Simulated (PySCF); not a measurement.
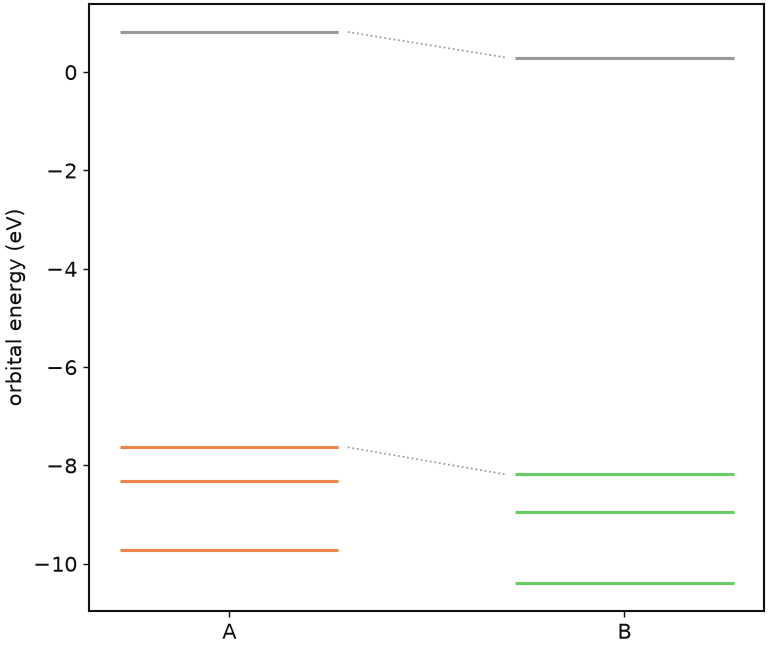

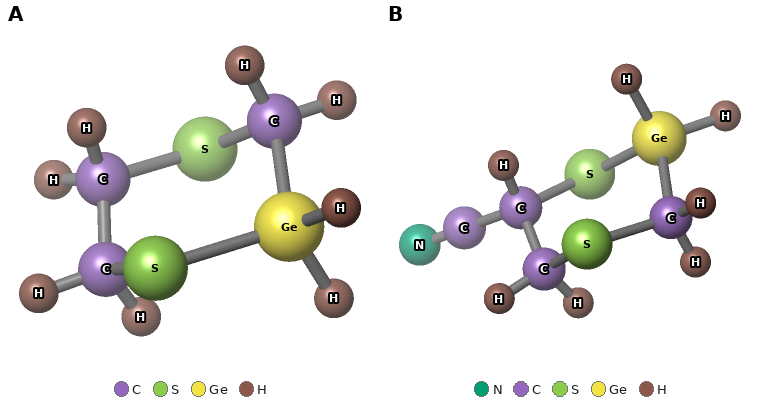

Related molecules: A is C₃H₈GeS₂, SMILES C1C[S][GeH2][CH2]S1, singlet; B is C₄H₇GeNS₂, SMILES N#C[C@H]1CS[CH2][GeH2][S]1, singlet. Frontier orbital energies, CAM-B3LYP/def2-SVPD, PySCF 2.14.0, at a GFN2-xTB geometry (no frequency check); drawn are at most three filled levels and, in grey, the LUMO with any level within 0.03 eV of it; dotted lines join the HOMOs and the LUMOs.

**What does the change do to the frontier levels?**

From A to B the HOMO falls by 0.55 eV and the LUMO falls by 0.52 eV, so the separation goes from 8.45 to 8.48 eV.

Limits of at least one run: empty levels above zero depend strongly on the basis; one conformer of a flexible molecule; the tight-binding geometry is rougher than a DFT one and adds to the error.

Timing: of two timed runs behind this (TDDFT CAM-B3LYP/def2-SVPD; inputs of 14 to 15 atoms), the shorter needed 63 s of wall time and the longer 1.7 min, on one thread of Arm Neoverse V1. The hosts were shared with other jobs, which can slow a run.
